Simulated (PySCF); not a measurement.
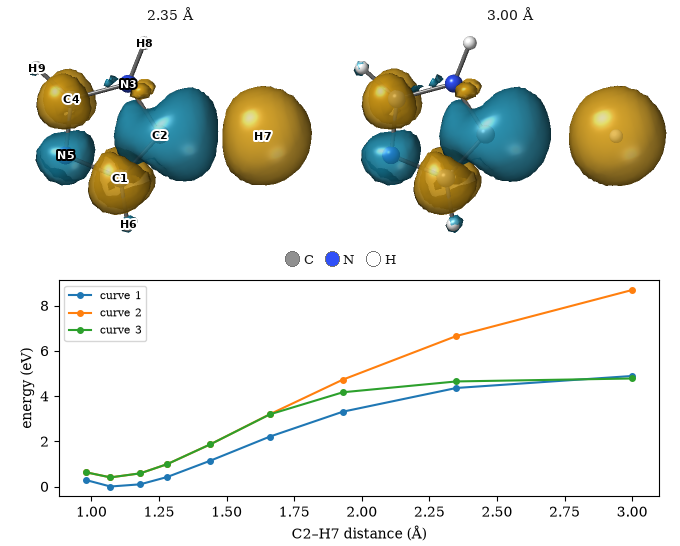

Figure 1: C3H4N2, SMILES `c1c[nH]cn1`. Rigid stretch of the C2–H7 bond. Broken-symmetry UHF spin density at ±0.03 e/Å³ (yellow: α, teal: β). Below: energies along the scan, from the lowest point of the three curves.

PySCF calculation, def2-SVP basis, gas phase; geometry: GFN2-xTB. No frequency check shows the geometry to be a minimum.

The calculation's input:

```python
import numpy as np
from pyscf import gto, scf, mcscf

mol = gto.M(atom='''
C      1.15910     0.12079     0.00000
C      0.45674    -1.04883     0.00000
N     -0.86110    -0.68664     0.00000
C     -0.89126     0.66809     0.00000
N      0.30579     1.17808     0.00000
H      2.21971     0.27022     0.00000
H      0.76993    -2.07229     0.00000
H     -1.64914    -1.31300     0.00000
H     -1.80082     1.23467     0.00000
''', basis='def2-svp', charge=0, spin=0, verbose=4)
# stretch the bond between atoms 2 and 7, from long to short, fragments rigid
a, b, move = 1, 6, [6]
xyz = mol.atom_coords(unit='Angstrom')
u = xyz[b] - xyz[a]
r0 = np.linalg.norm(u)
rows, last, dm_u = [], None, None
for r in [3.0, 2.35, 1.93, 1.66, 1.44, 1.28, 1.18, 1.07, 0.98]:
    new = xyz.copy()
    new[move] += u / r0 * (r - r0)
    m = mol.set_geom_(new, unit='Angstrom', inplace=False)
    rhf = scf.RHF(m).density_fit(auxbasis='def2-universal-jkfit').run()
    uhf = scf.UHF(m).density_fit(auxbasis='def2-universal-jkfit').newton()
    if dm_u is None:
        c = rhf.mo_coeff
        h = m.nelectron // 2 - 1
        ca, cb = c.copy(), c.copy()
        ca[:, h], cb[:, h] = (c[:, h] + c[:, h + 1]) / 2**.5, (c[:, h] - c[:, h + 1]) / 2**.5
        dm_u = np.array([x[:, :h + 1] @ x[:, :h + 1].T for x in (ca, cb)])
    uhf.kernel(dm0=dm_u)
    for _ in range(3):
        c, _, stable, _ = uhf.stability(return_status=True)
        if stable:
            break
        uhf.kernel(c, uhf.mo_occ)
    dm_u = uhf.make_rdm1()
    mc = mcscf.CASSCF(rhf, 2, 2)
    mc.natorb = True
    mc.fix_spin_(ss=0)
    guess = mcscf.addons.make_natural_orbitals(uhf)[1] if last is None else mcscf.project_init_guess(mc, last.mo_coeff, last.mol)
    mc.kernel(guess)
    last = mc
    act = slice(mc.ncore, mc.ncore + mc.ncas)
    print('r %.3f  RHF %.6f  UHF %.6f  <S^2> %.3f  CASSCF %.6f  occupations' % (r, rhf.e_tot, uhf.e_tot, uhf.spin_square()[0], mc.e_tot), mc.mo_occ[act].round(4))
    rows.append((new, rhf.e_tot, uhf.e_tot, uhf.spin_square()[0], mc.e_tot, mc.mo_occ[act], mc.mo_coeff[:, act], dm_u[0] - dm_u[1], rhf.converged and uhf.converged and mc.converged))
    np.savez('result.npz', **{k: [row[i] for row in rows] for i, k in enumerate('xyz rhf uhf s2 cas occ c spin ok'.split())})
```

Command:

```sh
OMP_NUM_THREADS=1 python input.py
```

The run took 5 min on 1 thread of Arm Neoverse V1, on a shared host, peak memory 0.23 GiB.

UHF's ⟨S²⟩ passes 1 along the scan (up to 1.18), so it also polarises electrons outside the stretched bond; its energy lowering isn't due to that bond alone.

Question: How does the broken-symmetry solution share the spin, and how far is it from a pure singlet?

Answer: At 3.00 Å excess α spin lies mostly on H7 and excess β on C2; the two could be swapped at no cost. ⟨S²⟩ is 1.07 at 2.35 Å and 1.18 at 3.00 Å, against 0 for a pure singlet and 1 for an equal mix of singlet and triplet.

Question: Which curve is which method?

Answer: Curve 1 is CASSCF(2,2). Curve 2 is RHF. Curve 3 is UHF. RHF rises too steeply because it keeps both electrons in one orbital and so mixes in ionic fragments.

Question: Where does the UHF solution part from RHF?

Answer: Between 1.44 Å (⟨S²⟩ = 0, the two coincide) and 1.66 Å (⟨S²⟩ = 0.11); at 3.00 Å ⟨S²⟩ is 1.18 and UHF lies 3.9 eV below RHF.

Question: How much energy does the stretch cost?

Answer: By CASSCF, 4.9 eV from the lowest point of the scan (1.07 Å) to 3.00 Å; RHF gives 8.3 eV from its own lowest point. The fragments aren't relaxed and dynamic correlation is missing, so this isn't a bond dissociation energy.
